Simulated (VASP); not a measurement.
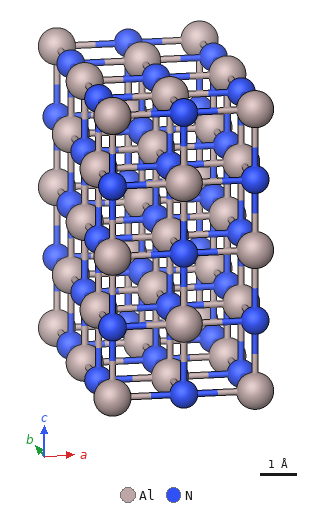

This is the input geometry for a relaxation of solid AlN (built on the rocksalt type). A ball-and-stick model of the conventional cell (4 times the calculation's cell), repeated 1 × 2 × 2 with one cell outlined, seen slightly off an axis. Lengths and directions refer to the drawn axes.

The calculation used VASP, DFT, PBEsol, plane waves, PAW.

The input:
```
--- INCAR
ENCUT = 600.000000
SIGMA = 0.020000
EDIFF = 1.00e-07
EDIFFG = -5.00e-03
GGA = PS
PREC = Accurate
IBRION = 2
ISIF = 3
ISMEAR = -1
NBANDS = 11
NELM = 120
NSW = 40
LASPH = .TRUE.
LCHARG = .FALSE.
LWAVE = .FALSE.
LREAL = .FALSE.

--- KPOINTS
KPOINTS created by Atomic Simulation Environment
0
Gamma
10 10 10
0 0 0

--- POSCAR
Al N
 1.0000000000000000
    -0.0000000000000000    2.0352516416763575    2.0352516416763575
     2.0352516416763575    0.0000000000000000    2.0352516416763575
     2.0352516416763575    2.0352516416763575   -0.0000000000000000
 Al  N
   1   1
Cartesian
  0.0000000000000000  0.0000000000000000  0.0000000000000000
  2.0352516416763575  2.0352516416763575  2.0352516416763575
```

Launched with:
```bash
mpirun -np 1 vasp_std
```

Predict the outcome.

Answer. No atom moves by more than 0.005 Å relative to the cell. The volume changes by −1.9 %, with a = b = c 4.071 → 4.044 Å (−0.7 %). Some distances before and after: Al1–N2 2.035 → 2.022 Å. The space group stays Fm-3m (No. 225).

Final geometry:

```xyz
2
Lattice="0.0000 2.0219 2.0219 2.0219 0.0000 2.0219 2.0219 2.0219 0.0000" Properties=species:S:1:pos:R:3 pbc="T T T"
Al    2.0219    0.0000    2.0219
N     2.0219    2.0219    2.0219
```

Time and hardware: the PBEsol relaxation behind this (2 atoms in its input) took 15 s of wall time on one MPI rank of Intel Xeon Platinum 8488C. The host was shared, so the time is rough.
